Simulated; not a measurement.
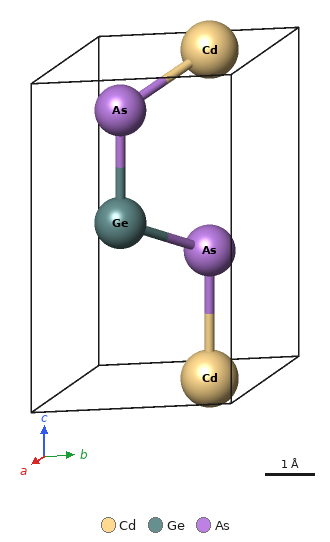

Fig. 1: The input geometry (ball-and-stick view of the cell of the calculation, seen slightly off an axis). An atom can appear more than once, as a periodic image.

# Run report: CdGeAs$_{2}$, single-point calculation

The run: single-point calculation of CdGeAs$_{2}$ (P3m1, 4 atoms in the cell). Method and program: DFT, LDA, plane waves, PAW, no spin polarisation.

The structure was built on a prototype by a generator; it need not be a known phase. The geometry comes from this level: r2SCAN. It belongs to a series of runs on one base structure; here: hamiltonian.xc = lda. Figures and captions count atoms from 1; the log counts them from 0 in places.

## The input
```yaml
crystal:
  lattice:
    - [4.1537123788, 0.0, 0.0]
    - [-2.0768561894, 3.59722044, 0.0]
    - [0.0, 0.0, 6.9298984435]
  atoms:
    - { symbol: Cd, position: [0.3333333333, 0.6666666667, -0.0103728842] }
    - { symbol: Ge, position: [0.6666666667, 0.3333333333, 0.5195865593] }
    - { symbol: As, position: [0.3333333333, 0.6666666667, 0.3788013272] }
    - { symbol: As, position: [0.6666666667, 0.3333333333, 0.8619849977] }
kpoints:
  mp_grid: { grid: [6, 6, 4] }
hamiltonian:
  xc: lda
scf:
  occupations: { method: fermi_dirac, width: 0.02 }
  n_extra_bands: 5
output:
  forces: true
  stress: true
  eigenvalues: true
```

Hardware: 4 threads of Arm Neoverse V2, 112 GiB of memory available, shared host.

Launch command:
```bash
dft run input.yaml --threads 4 --pin off --max-ram 3686MiB --backend cpu --events-out ev --progress --plain --runs-dir out
```

## Output
```
scf.n_extra_bands = 5 over 32 filled bands (N_el = 64.0): the run solves 37 bands
Engine: dft, aarch64-unknown-linux-gnu
Pseudopotentials: kind: paw
Pseudopotential: Cd, paw, valence charge 20, recommended cutoff 420 eV (normal), Cd.paw
Pseudopotential: Ge, paw, valence charge 14, recommended cutoff 420 eV (normal), Ge.paw
Pseudopotential: As, paw, valence charge 15, recommended cutoff 420 eV (normal), As.paw
Functional definition: SPW92
  exchange = slater_x
  correlation = pw_c
Crystal: 4 atoms, lattice volume = 103.545 Å³
Basis set: ecut = 420 eV, 1997 PW (Γ)
Bands: 37, of which v1, the nominal top of the filled ones, is band 32 counted from 1 (31 counted from 0)
Symmetry: 6 space group operations
Space group: P3m1 (ITA 156), of the structure as read, at distance tolerance 4.7e-5 Å
k-points: 24 of 144 (time reversal used)
Non-local potential: Cd, projectors of the file, l = 0: 3, l = 1: 2, l = 2: 2, l = 3: 1
Non-local potential: Ge, projectors of the file, l = 0: 2, l = 1: 2, l = 2: 3, l = 3: 1
Non-local potential: As, projectors of the file, l = 0: 2, l = 1: 2, l = 2: 3, l = 3: 1
PAW form: soft (Blöchl's): semilocal exchange-correlation on the pseudo side does not see the compensation charge
PAW frozen core: Cd, regenerated for the run's functional, and the local potential with it (the file was generated under x = pbe(κ = 0.804, μ = 0.2195149727645171), c = pbe(β = 0.06672455060314922))
PAW frozen core: Ge, regenerated for the run's functional, and the local potential with it (the file was generated under x = pbe(κ = 0.804, μ = 0.2195149727645171), c = pbe(β = 0.06672455060314922))
PAW frozen core: As, regenerated for the run's functional, and the local potential with it (the file was generated under x = pbe(κ = 0.804, μ = 0.2195149727645171), c = pbe(β = 0.06672455060314922))
PAW one-centre angular grid: Cd, 590 points (default); XC on 64 Gauss nodes
PAW one-centre angular grid: Ge, 590 points (default); XC on 64 Gauss nodes
PAW one-centre angular grid: As, 590 points (default); XC on 64 Gauss nodes
Initial density: superposition of atomic densities (neutral atoms: chi_scale 0, normalization atom), corrected by the library's trained network
Initial wavefunctions: pseudopotential atomic-orbital guess
Functional: x = slater, c = lda
SCF iter   1: F=—  HF=-21880.624222 eV  |F-HF|=—  |Δ(HF+E_count)|=         —  Δρ=5.81e-3  dr2=3.37e-2  ethr=1.77e-3  ⟨swp⟩=6.2  Hψ=3205  notcnv=0
preconditioner: auto → LDOS  [metal: Δε(μ)=0.028 eV  Ē_g=9.495 eV  σ=0.020 eV  W_gap=0.33  n_scr=34 (ndim 8)  ℏωp=18.6 eV  f_vac=0.129  D(μ)=2.34/eV (n_scr^D=22)  β→1.0]
SCF iter   2: F=—  HF=-21880.621128 eV  |F-HF|=—  |Δ(HF+E_count)|=   3.09e-3  Δρ=4.62e-3  dr2=1.57e-2  ethr=5.26e-5  ⟨swp⟩=3.0  Hψ=2035  notcnv=0  defer=10
SCF iter   3: F=—  HF=-21880.614874 eV  |F-HF|=—  |Δ(HF+E_count)|=   6.25e-3  Δρ=9.41e-4  dr2=1.08e-3  ethr=2.45e-5  ⟨swp⟩=2.2  Hψ=1760  notcnv=0  defer=10
SCF iter   4: F=—  HF=-21880.614556 eV  |F-HF|=—  |Δ(HF+E_count)|=   3.18e-4  Δρ=1.95e-4  dr2=6.32e-5  ethr=1.69e-6  ⟨swp⟩=3.0  Hψ=1656  notcnv=0  defer=10
SCF iter   5: F=—  HF=-21880.614569 eV  |F-HF|=—  |Δ(HF+E_count)|=   1.29e-5  Δρ=9.54e-5  dr2=2.34e-5  ethr=9.87e-8  ⟨swp⟩=2.0  Hψ=1317  notcnv=0  defer=10
SCF iter   6: F=—  HF=-21880.614563 eV  |F-HF|=—  |Δ(HF+E_count)|=   5.92e-6  Δρ=2.22e-5  dr2=1.39e-6  ethr=3.66e-8  ⟨swp⟩=2.0  Hψ=1335  notcnv=0  defer=10
SCF iter   7: F=-21880.614563 eV  HF=-21880.614563 eV  |F-HF|=7.35e-8  |Δ(HF+E_count)|=   1.57e-7  Δρ=5.90e-6  dr2=4.76e-8  ethr=1.56e-10  ⟨swp⟩=5.2  Hψ=4045  notcnv=0
SCF 1 converged in 7 iterations: F = -21880.614563 eV  dr2 = 4.76e-8
  greatest PAW one-centre occupation: 1.000 electrons in one spin orbital (limit 2), on the Cd atom at site 0 (counted from 0), in its partial waves of l = 0
SCF converged after 7 iterations
Free energy (F): -21880.614563 eV
Harris-Foulkes:  -21880.614563 eV  (|F-HF|=7.35e-8)
Internal energy: -21880.611171 eV  (E = F + TS)
E sigma→0 (E₀):  -21880.612867 eV
Entropy (-TS):   -0.003392 eV (-0.848 meV/atom)
Fermi energy:    8.124158 eV
--- Per-component energies (eV) ---
  E_band       = -1203.250090
  E_kinetic    = 822.242394
  E_local      = -10257.265692  (includes V_loc(G=0)·N_el)
  E_nonlocal   = -870.327244
  E_hartree    = 4973.698460
  E_xc         = -407.763688
  E_vxc        = -444.510091  (∫ρ·V_xc dr)
  E_paw        = -9393.914582  (= ΣΔE_a)
  E_vpaw       = -400.790246  (= ΣTr[D̂ρ^β])
  E_aug_tail   = 0.000325  (compensation charges beyond the density's cutoff)
  E_ewald      = -6754.106499
  E_core_change = 6.825355  (= ΣΔE_core)
  E_smearing   = -0.003392  (= −TS)
  E_closure    = 0.000000  (closes the sum)
  Σ components = -21880.614563   (vs F -21880.614563, Δ=0.00e0)
--- Forces (eV/Å), atoms counted from 1 ---
  atom   1  Cd    -0.00000000     0.00000000     0.01369267
  atom   2  Ge     0.00000000    -0.00000000    -0.20957179
  atom   3  As    -0.00000000     0.00000000    -0.07386762
  atom   4  As     0.00000000     0.00000000     0.26980167
  max |Σ_I F_I| component: 5.49e-5 eV/Å
--- Stress (GPa, compression-positive) ---
       -2.749936       0.000000       0.000000
        0.000000      -2.749936       0.000000
        0.000000      -0.000000      -2.306797
  P = ⅓ Tr σ = -2.6022 GPa (-26.022 kbar)
--- Band table (eV; the first three rows and the last of 24) ---
  k-point 0: bands = ["-94.1028", "-55.2448", "-55.2377", "-55.2377", "-28.0358", "-28.0358", "-27.9739", "-27.9739", "-27.9573", "-27.1752", "-27.1413", "-27.1413", "-27.0722", "-27.0722", "-17.1660", "-17.1660", "-17.1481", "-17.1314", "-17.1314", "-4.8571", "-3.1274", "-0.5473", "-0.5473", "-0.2108", "-0.2108", "-0.2000", "0.9290", "6.1573", "6.1573", "6.2290", "7.4481", "8.5641", "8.5641", "9.4998", "10.4604", "10.4604", "11.8249"]
  k-point 1: bands = ["-94.1028", "-55.2448", "-55.2377", "-55.2377", "-28.0358", "-28.0358", "-27.9739", "-27.9739", "-27.9573", "-27.1752", "-27.1413", "-27.1413", "-27.0722", "-27.0722", "-17.1660", "-17.1660", "-17.1481", "-17.1314", "-17.1314", "-4.8001", "-3.2409", "-0.5475", "-0.5475", "-0.4856", "-0.2114", "-0.2114", "1.6492", "5.3735", "6.2070", "6.2070", "7.3928", "8.4067", "8.4067", "10.3786", "10.5990", "10.5990", "11.6289"]
  k-point 2: bands = ["-94.1028", "-55.2447", "-55.2377", "-55.2377", "-28.0358", "-28.0358", "-27.9739", "-27.9739", "-27.9573", "-27.1752", "-27.1413", "-27.1413", "-27.0722", "-27.0722", "-17.1660", "-17.1660", "-17.1480", "-17.1314", "-17.1314", "-4.7351", "-3.3620", "-0.6466", "-0.5477", "-0.5477", "-0.2120", "-0.2120", "2.4834", "4.4045", "6.2612", "6.2612", "7.3791", "8.2584", "8.2584", "10.7289", "10.7289", "10.8294", "12.2198"]
  k-point 23: bands = ["-94.1028", "-55.2447", "-55.2381", "-55.2380", "-28.0354", "-28.0353", "-27.9741", "-27.9740", "-27.9568", "-27.1749", "-27.1416", "-27.1413", "-27.0721", "-27.0719", "-17.1671", "-17.1625", "-17.1448", "-17.1330", "-17.1329", "-3.2694", "-2.9477", "-0.8336", "-0.4362", "-0.2616", "-0.2358", "-0.1869", "0.7209", "3.2676", "3.6743", "5.3909", "5.4774", "6.7556", "9.2413", "10.0653", "11.5908", "12.4890", "12.9792"]
```

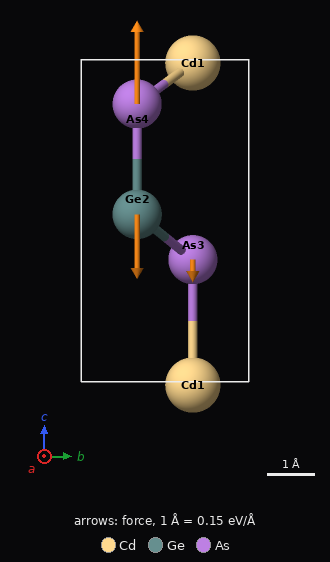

Fig. 2: Forces on the atoms as orange arrows (ball-and-stick view of the cell of the calculation, along the a axis; atoms are numbered from 1 in the order of the input); the smallest are left out. The largest act on As4 (0.27 eV/Å); Ge2 (0.21 eV/Å). The geometry is not a stationary point of this energy.

## Summary

| quantity | value |
| --- | --- |
| outcome | converged |
| space group (tolerance 0.01 Å) | P3m1 (156) |
| electrons treated | 64 |
| free energy | −21880.6146 eV |
| Fermi energy | 8.124 eV |
| band gap | none (metallic) |
| pressure | −2.60 GPa |
| largest force (length of the vector) | 0.270 eV/Å |
| wall time | 2.3 s (CPU time 7.6 s) |
| peak memory | 0.41 GiB |

## Remarks

Settings chosen away from the usual ones: hamiltonian.xc = lda.
